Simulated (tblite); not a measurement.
# Run report: C$_{5}$H$_{6}$AlF$_{3}$O$_{2}$, geometry relaxation

C$_{5}$H$_{6}$AlF$_{3}$O$_{2}$, SMILES FC(F)(F)CC1=C[O][AlH2-][O+]=C1, computed with GFN2-xTB geometry optimisation, gas phase (tblite 0.8.0).

It belongs to a series of runs on one base structure; here: H on C replaced by CH2CF3.

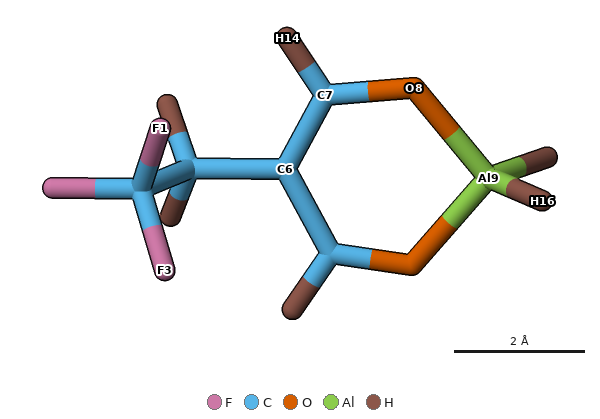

Fig. 1: The structure as given in the input (stick view, seen at a tilt; atoms are numbered from 1 in the order of the input). Sticks mark near contacts. Bond lengths as drawn: Al–H 1.58 to 1.60 Å, Al–O 1.83 to 1.85 Å, C–C 1.36 to 1.54 Å, C–F 1.38 to 1.39 Å, C–H 1.08 to 1.11 Å and C–O 1.27 to 1.40 Å.

Input file:
```
{"job": {"kind": "relax", "xc": "GFN2-xTB", "basis": "xTB"}, "charge": 0, "multiplicity": 1}
F     -1.792000     1.692500    -1.303700
C     -2.290400     0.915800    -0.280700
F     -2.047400     1.547500     0.937800
F     -3.649300     0.755600    -0.446000
C     -1.607200    -0.461900    -0.274200
C     -0.116300    -0.344800    -0.093100
C      0.672800    -0.183500    -1.187300
O      2.069200    -0.043900    -1.143000
Al     3.003300    -0.183900     0.427600
O      1.621000    -0.286500     1.652200
C      0.400500    -0.354800     1.314400
H     -2.045000    -1.090500     0.528500
H     -1.841700    -0.974600    -1.230000
H      0.211700    -0.158300    -2.164200
H      3.843600    -1.524300     0.446800
H      3.881900     1.125100     0.686100
H     -0.321700    -0.417400     2.118900
```

The first line tells a small driver script what to run in tblite; the rest is the geometry in Å.

Hardware: 1 CPU thread, shared host.

Launched with:
```bash
OMP_NUM_THREADS=1 python <driver script> task.json out
```

The program's output:
```
step      E/eV     max force
  0   -1013.01947    4.544
  1   -1013.64174    1.810
  2   -1013.78308    1.550
  3   -1013.87389    0.884
  4   -1013.92234    0.523
  5   -1013.94364    0.486
  6   -1013.96884    0.312
  7   -1013.97545    0.186
  8   -1013.97934    0.138
  9   -1013.98246    0.141
 10   -1013.98563    0.128
 11   -1013.98736    0.078
 12   -1013.98832    0.060
 13   -1013.98887    0.049
 14   -1013.98915    0.033
 15   -1013.98930    0.030
 16   -1013.98941    0.028
 17   -1013.98954    0.026
 18   -1013.98964    0.026
 19   -1013.98973    0.028
 20   -1013.98983    0.028
 21   -1013.98993    0.026
 22   -1013.99004    0.025
 23   -1013.99013    0.018
 24   -1013.99019    0.015
 25   -1013.99024    0.017
 26   -1013.99029    0.019
 27   -1013.99035    0.020
 28   -1013.99042    0.023
 29   -1013.99050    0.024
 30   -1013.99060    0.027
 31   -1013.99071    0.029
 32   -1013.99080    0.023
 33   -1013.99090    0.030
 34   -1013.99103    0.038
 35   -1013.99118    0.032
 36   -1013.99131    0.031
 37   -1013.99141    0.026
 38   -1013.99149    0.028
 39   -1013.99157    0.026
 40   -1013.99164    0.023
 41   -1013.99171    0.027
 42   -1013.99179    0.021
 43   -1013.99187    0.023
 44   -1013.99192    0.022
 45   -1013.99196    0.024
 46   -1013.99200    0.022
 47   -1013.99205    0.018
 48   -1013.99210    0.019
 49   -1013.99214    0.018
 50   -1013.99218    0.023
 51   -1013.99222    0.019
 52   -1013.99225    0.015
 53   -1013.99228    0.015
 54   -1013.99230    0.014
 55   -1013.99233    0.015
 56   -1013.99236    0.013
 57   -1013.99237    0.007
```

Trajectory as extended XYZ (Å, eV, eV/Å), 13 of the 58 frames kept, from step=0 to step=57:
```
17
Properties=species:S:1:pos:R:3:forces:R:3 step=0 energy=-1013.01947
F    -1.7920    1.6925   -1.3037   -0.9120  -0.6580   1.4350
C    -2.2904    0.9158   -0.2807    0.0580  -0.0150   0.2610
F    -2.0474    1.5475    0.9378   -0.6090  -0.4720  -1.8260
F    -3.6493    0.7556   -0.4460    1.6140   0.6950   0.2370
C    -1.6072   -0.4619   -0.2742   -0.3520  -0.5790  -0.0800
C    -0.1163   -0.3448   -0.0931    0.4430  -0.0110   2.5960
C     0.6728   -0.1835   -1.1873    4.3420   0.4200   0.3090
O     2.0692   -0.0439   -1.1430   -4.4450  -0.5360   0.7760
Al    3.0033   -0.1839    0.4276    1.5220   0.2400  -0.6920
O     1.6210   -0.2865    1.6522   -1.3190  -0.0380  -1.0370
C     0.4005   -0.3548    1.3144    0.7400   0.1520  -2.1540
H    -2.0450   -1.0905    0.5285    0.0920   0.5180  -0.2900
H    -1.8417   -0.9746   -1.2300    0.0770   0.4080   0.3670
H     0.2117   -0.1583   -2.1642    0.2300   0.0580  -0.2610
H     3.8436   -1.5243    0.4468   -0.5220   0.1350   0.1390
H     3.8819    1.1251    0.6861   -0.6060  -0.2880   0.0750
H    -0.3217   -0.4174    2.1189   -0.3540  -0.0300   0.1460
17
Properties=species:S:1:pos:R:3:forces:R:3 step=5 energy=-1013.94364
F    -1.8290    1.6747   -1.2481    0.1700  -0.0200  -0.1620
C    -2.2681    0.8750   -0.2709   -0.1930   0.3610   0.0240
F    -2.0779    1.5440    0.8710    0.0830   0.0000   0.1980
F    -3.5942    0.7925   -0.4352   -0.1290  -0.1580  -0.0110
C    -1.5950   -0.4831   -0.2676   -0.3340  -0.0130   0.0080
C    -0.1224   -0.3472   -0.0448   -0.0160  -0.0800   0.0080
C     0.7161   -0.1835   -1.1421    0.4660   0.0260   0.1360
O     1.9757   -0.0621   -1.0675   -0.1410  -0.0570   0.3020
Al    3.0879   -0.1745    0.4256   -0.1200  -0.0390  -0.0730
O     1.6146   -0.2781    1.5373    0.1580   0.0580  -0.2310
C     0.3899   -0.3506    1.2553    0.0380   0.0000  -0.1680
H    -2.0517   -1.0664    0.5267   -0.1190  -0.0920   0.1370
H    -1.8280   -0.9528   -1.2207    0.0560  -0.0690  -0.1210
H     0.2556   -0.1535   -2.1383    0.1030   0.0260  -0.0230
H     3.8043   -1.5255    0.4413   -0.0490  -0.1860  -0.0460
H     3.8387    1.1221    0.6798   -0.0250   0.2510  -0.0020
H    -0.3236   -0.4189    2.0881    0.0510  -0.0080   0.0250
17
Properties=species:S:1:pos:R:3:forces:R:3 step=10 energy=-1013.98563
F    -1.8173    1.6678   -1.2529   -0.0430   0.0160   0.0110
C    -2.2827    0.8895   -0.2675    0.0550  -0.1130  -0.0240
F    -2.0766    1.5463    0.8801   -0.0450   0.0280   0.0010
F    -3.6080    0.7914   -0.4347   -0.0080   0.0850   0.0040
C    -1.6209   -0.4827   -0.2651    0.0720  -0.0960  -0.0090
C    -0.1364   -0.3600   -0.0501    0.0000   0.0020   0.0160
C     0.7324   -0.1879   -1.1262   -0.0870  -0.0140  -0.0300
O     1.9826   -0.0691   -1.0246    0.0820  -0.0130   0.0120
Al    3.1016   -0.1743    0.4257    0.0050  -0.0060   0.0450
O     1.6228   -0.2683    1.5027    0.0440   0.0040  -0.0040
C     0.3939   -0.3531    1.2388    0.0610   0.0000   0.0610
H    -2.0770   -1.0706    0.5350   -0.0260   0.0400  -0.0630
H    -1.8272   -0.9560   -1.2273   -0.0710   0.0290   0.0390
H     0.2954   -0.1457   -2.1331    0.0620   0.0210  -0.0500
H     3.7873   -1.5568    0.4288   -0.0350   0.0170  -0.0270
H     3.8214    1.1603    0.6733   -0.0430   0.0090  -0.0340
H    -0.2984   -0.4191    2.0873   -0.0220  -0.0090   0.0530
17
Properties=species:S:1:pos:R:3:forces:R:3 step=14 energy=-1013.98915
F    -1.8197    1.6663   -1.2521    0.0090   0.0030  -0.0130
C    -2.2821    0.8851   -0.2679    0.0000   0.0330   0.0030
F    -2.0811    1.5464    0.8792    0.0080  -0.0120   0.0070
F    -3.6094    0.8003   -0.4344    0.0150  -0.0150  -0.0060
C    -1.6194   -0.4872   -0.2654   -0.0130   0.0250   0.0010
C    -0.1343   -0.3633   -0.0485    0.0070  -0.0130   0.0070
C     0.7345   -0.1898   -1.1265    0.0280  -0.0010   0.0140
O     1.9863   -0.0729   -1.0197   -0.0100  -0.0150  -0.0020
Al    3.1044   -0.1741    0.4297   -0.0170   0.0050   0.0030
O     1.6277   -0.2664    1.5043   -0.0030  -0.0030   0.0140
C     0.3986   -0.3542    1.2423   -0.0090  -0.0040  -0.0040
H    -2.0862   -1.0694    0.5302    0.0060  -0.0140   0.0090
H    -1.8375   -0.9556   -1.2261   -0.0060  -0.0030  -0.0080
H     0.3106   -0.1413   -2.1395    0.0090   0.0040   0.0170
H     3.7804   -1.5606    0.4230   -0.0070   0.0240  -0.0100
H     3.8127    1.1686    0.6673   -0.0210  -0.0100  -0.0240
H    -0.2927   -0.4201    2.0942    0.0050  -0.0050  -0.0080
17
Properties=species:S:1:pos:R:3:forces:R:3 step=19 energy=-1013.98973
F    -1.8181    1.6680   -1.2533    0.0090   0.0020   0.0150
C    -2.2801    0.8874   -0.2682    0.0030  -0.0090   0.0010
F    -2.0798    1.5457    0.8804    0.0050   0.0090  -0.0070
F    -3.6068    0.7998   -0.4361   -0.0010   0.0040  -0.0020
C    -1.6195   -0.4858   -0.2655    0.0090  -0.0100  -0.0020
C    -0.1337   -0.3664   -0.0476    0.0050   0.0020   0.0020
C     0.7371   -0.1916   -1.1239   -0.0010  -0.0040  -0.0080
O     1.9883   -0.0774   -1.0182   -0.0010  -0.0060   0.0100
Al    3.1007   -0.1732    0.4319   -0.0030  -0.0020   0.0010
O     1.6268   -0.2668    1.5077   -0.0020  -0.0030  -0.0010
C     0.3981   -0.3562    1.2429   -0.0040  -0.0060   0.0090
H    -2.0857   -1.0701    0.5296    0.0010   0.0090   0.0040
H    -1.8404   -0.9542   -1.2258    0.0080   0.0030  -0.0070
H     0.3150   -0.1390   -2.1365   -0.0150   0.0020  -0.0100
H     3.7778   -1.5557    0.4189    0.0110  -0.0110  -0.0020
H     3.8056    1.1694    0.6590   -0.0020   0.0260  -0.0110
H    -0.2921   -0.4219    2.0945   -0.0230  -0.0070   0.0090
17
Properties=species:S:1:pos:R:3:forces:R:3 step=24 energy=-1013.99019
F    -1.8124    1.6704   -1.2503    0.0060  -0.0030  -0.0100
C    -2.2768    0.8881   -0.2680    0.0060   0.0030  -0.0020
F    -2.0767    1.5473    0.8800   -0.0050  -0.0070   0.0100
F    -3.6033    0.8003   -0.4381    0.0040   0.0140   0.0020
C    -1.6179   -0.4860   -0.2661   -0.0050   0.0010   0.0030
C    -0.1328   -0.3693   -0.0463   -0.0100   0.0000   0.0010
C     0.7381   -0.1945   -1.1228   -0.0140   0.0030   0.0050
O     1.9890   -0.0840   -1.0153   -0.0030   0.0000  -0.0110
Al    3.0982   -0.1722    0.4345    0.0110   0.0020   0.0030
O     1.6236   -0.2689    1.5121    0.0020  -0.0060   0.0030
C     0.3950   -0.3602    1.2457    0.0040   0.0020  -0.0040
H    -2.0844   -1.0682    0.5302   -0.0100  -0.0030  -0.0080
H    -1.8392   -0.9523   -1.2276    0.0050  -0.0030   0.0070
H     0.3141   -0.1366   -2.1350    0.0030  -0.0040   0.0070
H     3.7798   -1.5538    0.4148    0.0090   0.0060   0.0090
H     3.7971    1.1783    0.6464   -0.0080   0.0000  -0.0040
H    -0.2985   -0.4263    2.0959    0.0050  -0.0060  -0.0110
17
Properties=species:S:1:pos:R:3:forces:R:3 step=28 energy=-1013.99042
F    -1.8075    1.6704   -1.2507    0.0040  -0.0020   0.0150
C    -2.2744    0.8895   -0.2681   -0.0090  -0.0030   0.0030
F    -2.0762    1.5464    0.8819    0.0120   0.0020  -0.0090
F    -3.6008    0.8050   -0.4388   -0.0080   0.0100  -0.0100
C    -1.6186   -0.4859   -0.2656    0.0010  -0.0020   0.0010
C    -0.1339   -0.3705   -0.0448    0.0080   0.0040  -0.0030
C     0.7365   -0.1952   -1.1215    0.0140  -0.0050  -0.0050
O     1.9877   -0.0873   -1.0156    0.0020   0.0020   0.0140
Al    3.0988   -0.1715    0.4358   -0.0190  -0.0010  -0.0130
O     1.6232   -0.2716    1.5140    0.0020  -0.0020  -0.0110
C     0.3946   -0.3621    1.2464    0.0010  -0.0090  -0.0010
H    -2.0874   -1.0682    0.5289   -0.0090  -0.0010   0.0000
H    -1.8371   -0.9525   -1.2273   -0.0060   0.0010  -0.0010
H     0.3136   -0.1366   -2.1336   -0.0110  -0.0030  -0.0040
H     3.7841   -1.5514    0.4158    0.0100   0.0120   0.0120
H     3.7910    1.1838    0.6390   -0.0020  -0.0020   0.0010
H    -0.3007   -0.4303    2.0943    0.0080  -0.0030   0.0110
17
Properties=species:S:1:pos:R:3:forces:R:3 step=33 energy=-1013.99090
F    -1.7935    1.6709   -1.2462    0.0040   0.0120  -0.0070
C    -2.2712    0.8919   -0.2676    0.0140  -0.0010  -0.0060
F    -2.0700    1.5451    0.8837   -0.0050   0.0050   0.0060
F    -3.5976    0.8200   -0.4444    0.0100  -0.0050   0.0020
C    -1.6210   -0.4864   -0.2649   -0.0050  -0.0070  -0.0070
C    -0.1354   -0.3729   -0.0429   -0.0190  -0.0170  -0.0010
C     0.7348   -0.1988   -1.1203   -0.0290  -0.0040   0.0040
O     1.9859   -0.0940   -1.0139   -0.0040  -0.0030  -0.0200
Al    3.0954   -0.1691    0.4344    0.0200   0.0060   0.0060
O     1.6226   -0.2793    1.5148   -0.0060  -0.0020  -0.0060
C     0.3938   -0.3696    1.2479   -0.0040  -0.0010   0.0000
H    -2.0967   -1.0687    0.5260    0.0180   0.0050   0.0020
H    -1.8357   -0.9524   -1.2278   -0.0170   0.0090  -0.0040
H     0.3086   -0.1382   -2.1315    0.0120  -0.0030   0.0030
H     3.7991   -1.5393    0.4246    0.0010   0.0040   0.0080
H     3.7752    1.1943    0.6226   -0.0010   0.0050   0.0080
H    -0.3012   -0.4414    2.0958    0.0120  -0.0040   0.0110
17
Properties=species:S:1:pos:R:3:forces:R:3 step=38 energy=-1013.99149
F    -1.7745    1.6753   -1.2414    0.0010  -0.0050   0.0000
C    -2.2636    0.8964   -0.2681   -0.0030   0.0110   0.0060
F    -2.0632    1.5448    0.8864   -0.0020  -0.0030   0.0010
F    -3.5896    0.8367   -0.4517    0.0050  -0.0050  -0.0010
C    -1.6258   -0.4878   -0.2663    0.0030   0.0130   0.0060
C    -0.1409   -0.3823   -0.0406    0.0180  -0.0040  -0.0040
C     0.7284   -0.2056   -1.1182    0.0250  -0.0080  -0.0090
O     1.9803   -0.1042   -1.0159    0.0010  -0.0070   0.0090
Al    3.0944   -0.1636    0.4327   -0.0090   0.0080  -0.0040
O     1.6210   -0.2893    1.5113    0.0060   0.0030  -0.0030
C     0.3911   -0.3811    1.2494    0.0050  -0.0080  -0.0050
H    -2.1030   -1.0681    0.5245   -0.0100   0.0020   0.0030
H    -1.8427   -0.9492   -1.2309   -0.0130   0.0010   0.0050
H     0.3042   -0.1414   -2.1294   -0.0190  -0.0040  -0.0060
H     3.8188   -1.5220    0.4395   -0.0020  -0.0020   0.0020
H     3.7553    1.2108    0.6061    0.0020   0.0110   0.0130
H    -0.2973   -0.4572    2.1026   -0.0060  -0.0030  -0.0120
17
Properties=species:S:1:pos:R:3:forces:R:3 step=43 energy=-1013.99187
F    -1.7637    1.6775   -1.2386    0.0010   0.0060   0.0090
C    -2.2588    0.9003   -0.2668    0.0040  -0.0130  -0.0010
F    -2.0606    1.5453    0.8894    0.0000   0.0110   0.0010
F    -3.5841    0.8440   -0.4559   -0.0040   0.0050   0.0020
C    -1.6274   -0.4866   -0.2655    0.0010  -0.0130   0.0010
C    -0.1409   -0.3899   -0.0420   -0.0120   0.0010  -0.0040
C     0.7276   -0.2126   -1.1203   -0.0210  -0.0010   0.0010
O     1.9794   -0.1123   -1.0178    0.0060  -0.0040  -0.0160
Al    3.0940   -0.1576    0.4313    0.0020  -0.0030   0.0020
O     1.6218   -0.2938    1.5086   -0.0030  -0.0010   0.0050
C     0.3920   -0.3897    1.2477    0.0020   0.0050  -0.0040
H    -2.1086   -1.0651    0.5247    0.0040   0.0100   0.0060
H    -1.8520   -0.9459   -1.2297    0.0080   0.0000   0.0050
H     0.2972   -0.1455   -2.1294    0.0220  -0.0060   0.0020
H     3.8282   -1.5116    0.4492   -0.0050   0.0100  -0.0030
H     3.7452    1.2230    0.6041   -0.0060  -0.0010   0.0070
H    -0.2962   -0.4674    2.1011   -0.0010  -0.0050  -0.0130
17
Properties=species:S:1:pos:R:3:forces:R:3 step=48 energy=-1013.99210
F    -1.7549    1.6801   -1.2339    0.0020  -0.0030  -0.0060
C    -2.2552    0.9022   -0.2655   -0.0030   0.0130   0.0020
F    -2.0585    1.5475    0.8911    0.0010  -0.0090   0.0060
F    -3.5804    0.8506   -0.4581    0.0020   0.0010   0.0010
C    -1.6286   -0.4871   -0.2640   -0.0020   0.0140   0.0000
C    -0.1420   -0.3942   -0.0434    0.0060   0.0070  -0.0030
C     0.7260   -0.2179   -1.1218    0.0140  -0.0010  -0.0080
O     1.9786   -0.1202   -1.0213   -0.0030   0.0010   0.0130
Al    3.0921   -0.1534    0.4302    0.0040   0.0050  -0.0020
O     1.6213   -0.2974    1.5078   -0.0040   0.0010  -0.0040
C     0.3922   -0.3948    1.2457   -0.0070  -0.0020   0.0010
H    -2.1117   -1.0613    0.5279    0.0070  -0.0040   0.0030
H    -1.8553   -0.9451   -1.2280   -0.0010  -0.0090   0.0030
H     0.2983   -0.1503   -2.1311   -0.0050  -0.0080  -0.0160
H     3.8337   -1.5019    0.4540    0.0020  -0.0010  -0.0040
H     3.7346    1.2317    0.6034   -0.0090  -0.0040   0.0030
H    -0.2972   -0.4766    2.0969   -0.0030  -0.0020   0.0110
17
Properties=species:S:1:pos:R:3:forces:R:3 step=52 energy=-1013.99225
F    -1.7486    1.6820   -1.2315   -0.0040   0.0020   0.0020
C    -2.2530    0.9052   -0.2644    0.0010  -0.0080  -0.0020
F    -2.0569    1.5475    0.8939    0.0040  -0.0010   0.0010
F    -3.5778    0.8564   -0.4591   -0.0030   0.0070  -0.0030
C    -1.6296   -0.4857   -0.2631    0.0020  -0.0060  -0.0040
C    -0.1423   -0.3952   -0.0456   -0.0050   0.0040  -0.0010
C     0.7258   -0.2219   -1.1249   -0.0080   0.0020   0.0050
O     1.9782   -0.1253   -1.0220    0.0060   0.0050  -0.0030
Al    3.0906   -0.1502    0.4291    0.0050  -0.0070   0.0080
O     1.6198   -0.2996    1.5064    0.0000  -0.0020   0.0030
C     0.3911   -0.3983    1.2440    0.0030   0.0050  -0.0020
H    -2.1114   -1.0586    0.5309    0.0080   0.0050  -0.0030
H    -1.8580   -0.9464   -1.2254   -0.0080   0.0020   0.0010
H     0.2995   -0.1565   -2.1358    0.0000  -0.0100   0.0110
H     3.8384   -1.4951    0.4566    0.0030  -0.0010  -0.0050
H     3.7252    1.2374    0.6052   -0.0050   0.0040   0.0010
H    -0.2981   -0.4837    2.0958    0.0020   0.0000  -0.0070
17
Properties=species:S:1:pos:R:3:forces:R:3 step=57 energy=-1013.99237
F    -1.7450    1.6841   -1.2293    0.0020   0.0020  -0.0010
C    -2.2516    0.9065   -0.2640   -0.0010   0.0040  -0.0010
F    -2.0543    1.5463    0.8957   -0.0010  -0.0010  -0.0030
F    -3.5763    0.8625   -0.4603    0.0010  -0.0030   0.0030
C    -1.6301   -0.4852   -0.2636   -0.0020   0.0020   0.0010
C    -0.1428   -0.3944   -0.0471    0.0030  -0.0020   0.0020
C     0.7260   -0.2243   -1.1259    0.0060  -0.0020   0.0000
O     1.9785   -0.1274   -1.0227   -0.0010   0.0040   0.0010
Al    3.0900   -0.1492    0.4303   -0.0010   0.0040  -0.0020
O     1.6191   -0.3020    1.5060    0.0000  -0.0020   0.0000
C     0.3905   -0.3996    1.2424   -0.0010  -0.0020   0.0020
H    -2.1089   -1.0559    0.5333   -0.0060  -0.0030   0.0020
H    -1.8625   -0.9473   -1.2241    0.0010   0.0020  -0.0030
H     0.3002   -0.1649   -2.1369    0.0000  -0.0050  -0.0020
H     3.8431   -1.4909    0.4563    0.0030  -0.0010  -0.0030
H     3.7161    1.2426    0.6068   -0.0010  -0.0020   0.0010
H    -0.2989   -0.4890    2.0932   -0.0020   0.0030   0.0030
```

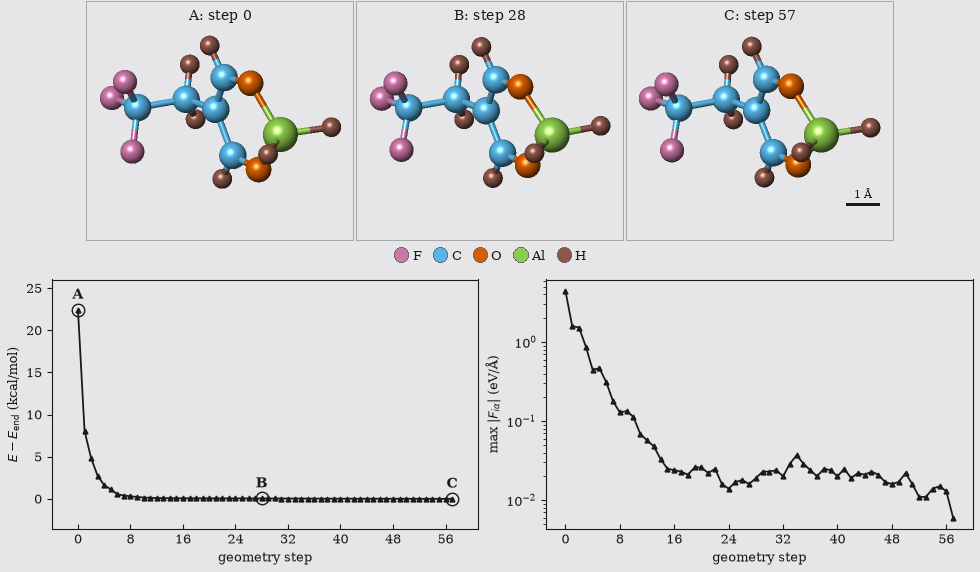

Fig. 2: Frames of the relaxation (ball-and-stick view, seen at a tilt) above the curves, on which the letters mark them (steps are counted from 0).

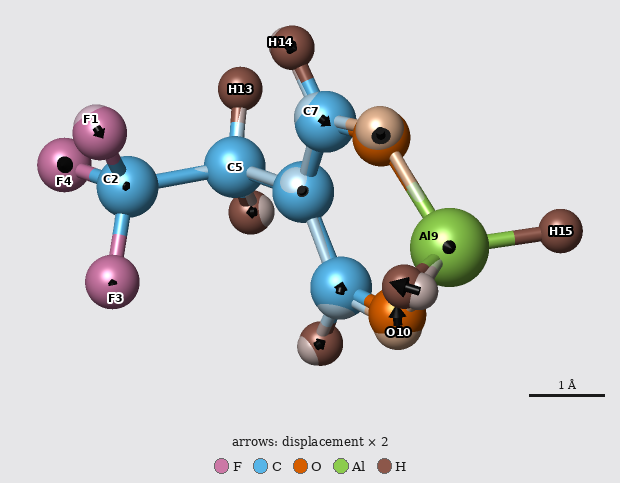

Fig. 3: Start (faint) and end (solid) with the displacements as black arrows, magnified 2 times (ball-and-stick view, seen at a tilt). The two geometries are laid on each other by the best rigid fit. The largest move after the best rigid fit is that of H16, 0.22 Å. By element the largest moves are H 0.22 Å, O 0.17 Å, F 0.13 Å, Al 0.09 Å, C 0.09 Å. Distances before and after: C7–O8 1.404 → 1.260 Å, C6–C11 1.499 → 1.395 Å, Al9–H16 1.598 → 1.536 Å, C2–F3 1.394 → 1.339 Å. Among the angles that change: H15–Al9–H16 113.6° → 126.1°, O8–Al9–O10 101.0° → 88.8°, C7–O8–Al9 121.8° → 131.9°. The energy falls by 22.4 kcal/mol in 57 geometry steps. Largest force component: 4.4 eV/Å at the start, 0.006 eV/Å at the end. (Atoms are counted from 1 in the order of the input.)

Summary:

```tsv
quantity	value
outcome	converged
total energy	−1013.9924 eV
peak memory	0.18 GiB
```

The GFN2-xTB geometry optimisation behind this (17 atoms in its input) took 0.39 s of wall time on one thread of Arm Neoverse V2. The machine was shared, so the time is rough.
